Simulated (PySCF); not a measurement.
C5H9NOSi

```xyz
17

N     3.5350    0.8170   -0.8387
C     2.5333    0.5856   -0.3040
C     1.2651    0.2821    0.3237
C     0.8616   -1.1999    0.1267
O    -0.3533   -1.5046    0.7384
C    -1.4982   -1.0163    0.0836
C    -1.6858    0.4921    0.2528
Si   -0.1440    1.4030   -0.3306
H     1.3563    0.4703    1.4079
H     1.6217   -1.8515    0.5830
H     0.8339   -1.4312   -0.9578
H    -2.3499   -1.5623    0.5171
H    -1.4574   -1.2780   -0.9940
H    -2.5760    0.8311   -0.3018
H    -1.8597    0.7225    1.3172
H    -0.0630    1.4294   -1.8218
H    -0.0184    2.7844    0.2165
```

Geometry: PBE0-D3(BJ)/def2-SVP.

These are results of wB97X-D/def2-SVPD, SCF density, gas phase (PySCF), not measurements.

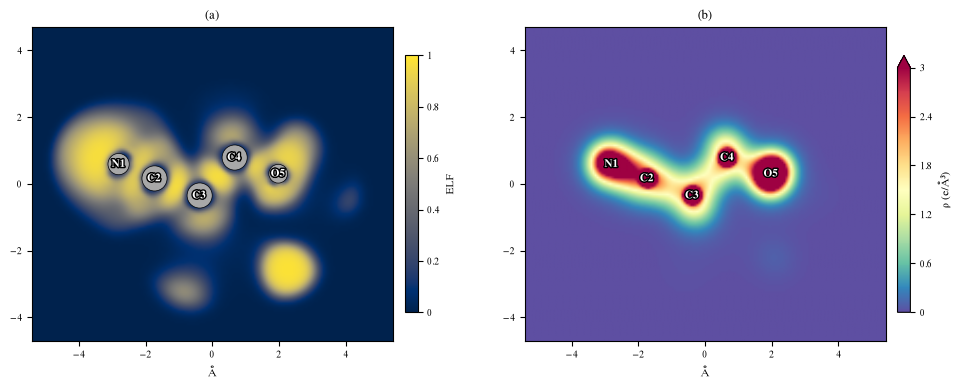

Figure 1. (a) electron localisation function; (b) electron density on the plane of atoms C3, C4 and O5. Grey discs cover the atomic cores in the ELF map.

Q: What do the fields say about this system?

A:
- The section cuts through N, C and O sites.
- C–N (1.16 Å): ρ at the midpoint is about 3.5 e/Å³; the ELF peaks at about 0.85 between the atoms: a short, multiple covalent bond.
- C–O (1.39 Å): the density is about 2.2 e/Å³ at the midpoint, with its minimum of 1.8 e/Å³ about 0.5 Å from C; the ELF peaks at about 0.90 between the atoms: a shared but strongly polarised pair.
- C–C (1.45 Å): ρ is about 1.8 e/Å³ halfway; the ELF peaks at about 0.95 between the atoms; a covalent bond.
- C–C (1.55 Å): the density is about 1.6 e/Å³ at the midpoint; the ELF peaks at about 0.95 between the atoms, as expected for a covalent bond.
- The ELF also peaks beside O5 and N1, away from the bonds: lone-pair regions.

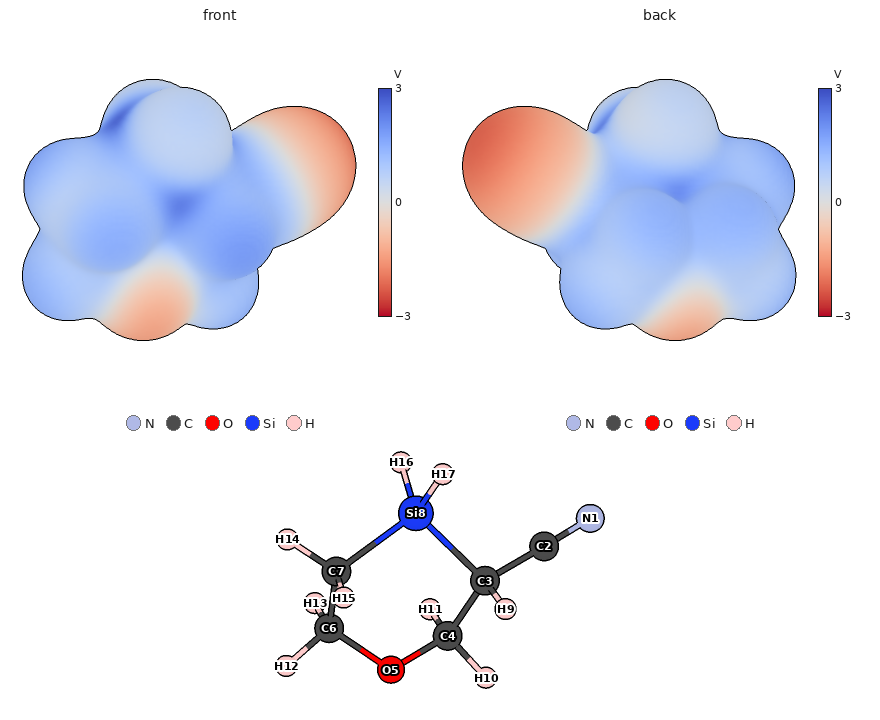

Figure 2. The electrostatic potential painted on the density surface at 0.004 e/bohr³, seen from the front and from behind; red is negative and blue positive. The bare structure is drawn below in the same view.

Q: Where is the surface potential most negative and most positive?

A: The most negative region (about −2.1 V) lies over N1, the most positive (about +2.2 V) over Si8. N1 is a likely acceptor of a hydrogen bond.

Q: What dipole moment does the calculation give?

A: Its dipole moment is 4.53 D.

Cost: the TDDFT wB97X-D/def2-SVPD run behind this (17 atoms in its input) needed 2.8 min (wall time) on one thread of Intel Xeon at 2.5 GHz, with a peak memory of 1.1 GiB. The host was shared with other jobs.
